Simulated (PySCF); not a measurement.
C4H13ClN2Si2

Input file:

```
{"job": {"kind": "nmr", "xc": "PBE0", "basis": "pcSseg-1"}, "charge": 0, "multiplicity": 1}
C      2.836108    -1.380624     0.089912
N      1.542278    -0.997868     0.598009
Si     0.275822    -0.509468    -0.456474
C      0.686127     1.182460    -1.219926
Si    -0.734046     2.293800    -0.659405
Cl    -1.728434     3.133019    -2.212662
C     -1.862083     1.025145     0.207513
N     -1.072432    -0.138818     0.539320
C     -1.808242    -1.146208     1.254105
H      3.075664    -0.744950    -0.759043
H      2.866833    -2.422699    -0.247554
H      3.600137    -1.242786     0.857175
H      1.295014    -1.520633     1.424105
H     -0.028588    -1.483033    -1.532612
H      1.644684     1.549634    -0.866002
H      0.755862     1.116839    -2.302161
H     -0.335464     3.373893     0.245451
H     -2.712244     0.743397    -0.433414
H     -2.297754     1.429649     1.128574
H     -2.201366    -0.734949     2.189013
H     -1.152672    -1.981504     1.487355
H     -2.655612    -1.524908     0.667874
```

Launched as:

```sh
OMP_NUM_THREADS=1 python probes_run.py task.json out
```

Geometry: GFN2-xTB.

Level of theory: PBE0/pcSseg-1, SCF density, gas phase, non-relativistic (PySCF 2.14.0).

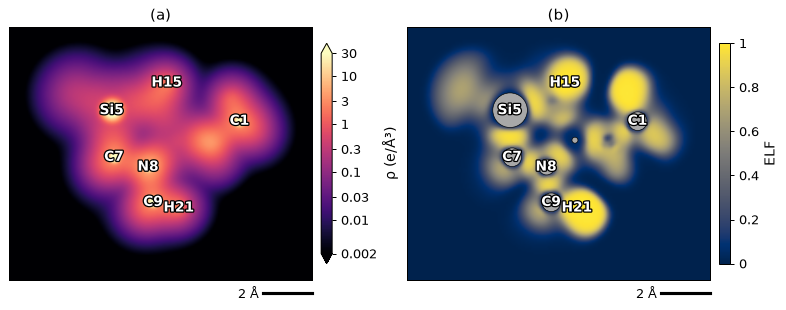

Figure 1. (a) total electron density; (b) electron localisation function on the plane of atoms C7, N8 and C9. Grey discs cover the atomic cores in the ELF map.

**Interpret the plot.**

The section cuts through C, Si, N and H sites.
C–N (1.44 Å): ρ at the midpoint is about 1.9 e/Å³; the ELF peaks at about 0.90 between the atoms; a shared electron pair.
C–Si (1.91 Å): ρ is about 0.94 e/Å³ halfway; the ELF peaks at about 0.95 between the atoms; a shared electron pair.
C–H (1.09 Å): ρ at the midpoint is about 2 e/Å³; the ELF climbs to about 1 towards the hydrogen, as it does in any bond to H: a covalent bond by its length.

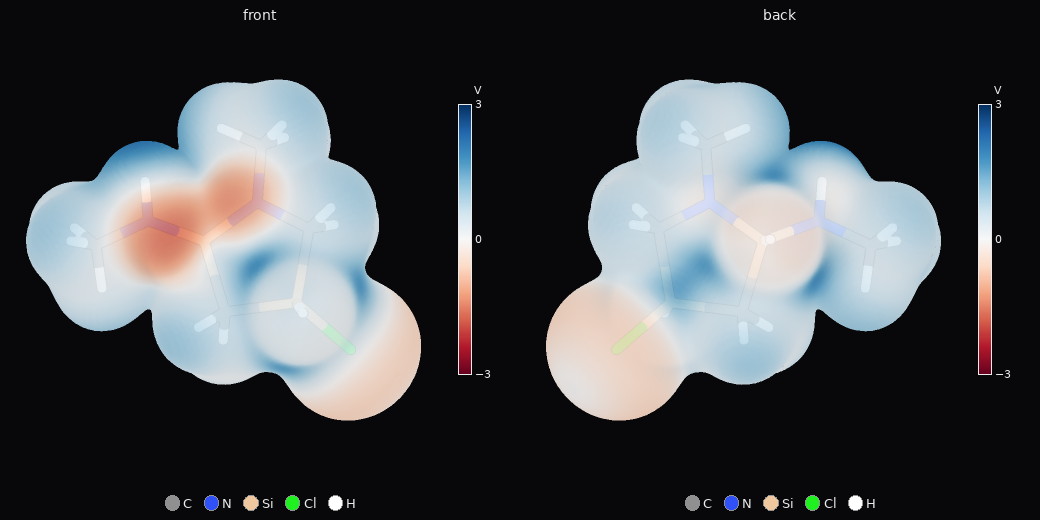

Figure 2. The molecular electrostatic potential painted on the density surface at 0.004 e/bohr³, seen from the front and from behind; the colour scale runs from red (negative) to blue (positive).

**Where is the surface potential most negative and most positive?**

The most negative region (about −1.5 V) lies over N2, the most positive (about +2.0 V) over Si3 and H13. N2 is a likely acceptor of a hydrogen bond.

**What dipole moment does the calculation give?**

Its dipole moment is 2.68 D.

Run time: the PBE0/pcSseg-1 NMR shielding run behind this (22 atoms in its input) took 81 s of wall time on one thread of Arm Neoverse V1, with a peak memory of 1.1 GiB. The host was shared with other jobs, which can slow a run.
